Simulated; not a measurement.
# Atomic motion in the optical modes of SnO

SnO, hexagonal, space group P6₃mc (No. 186), with a = 4.087 Å and c = 5.390 Å. The arrows show how the atoms move in two of the vibrations at the zone centre; half a period later all arrows turn round. Modes computed with PBEsol by linear response (a plane-wave cutoff of 420 eV and 9 × 9 × 4 k-points), at the computed lattice constants.

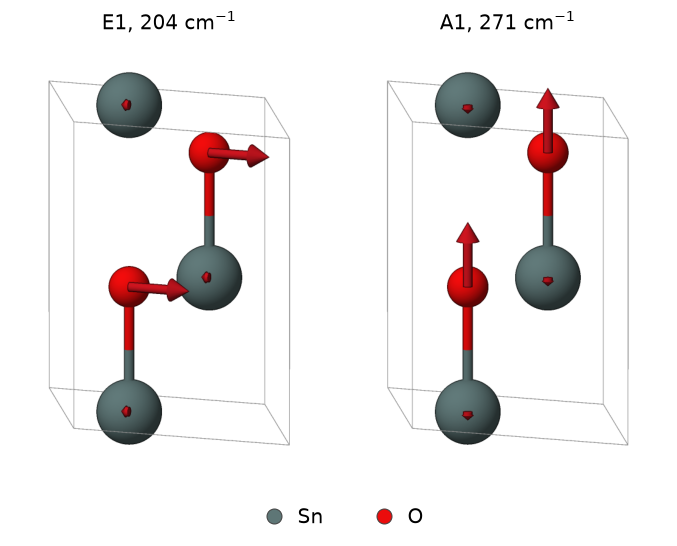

- The E1 mode at 204 cm⁻¹ is twofold, so the motion can also point elsewhere; in it O has 88 % of the kinetic energy. It is active in infrared absorption and Raman scattering.
- The A1 mode at 271 cm⁻¹: O has 88 % of the kinetic energy. It is active in infrared absorption and Raman scattering.
- For polar vibrations these are the transverse frequencies; the longitudinal partner, which the crystal's own electric field lifts, lies higher.

Away from the zone centre this structure has imaginary frequencies with PBEsol, so it isn't stable at this level.

This is a hypothetical crystal: its structure was drawn up for calculations, not measured.

Cost of the run (DFPT phonons and Raman tensors, PBEsol, SnO, 4 atoms, k-mesh 9×9×4, cutoff 420 eV): 7.1 min of wall time on 4 threads of Arm Neoverse V2, shared host.
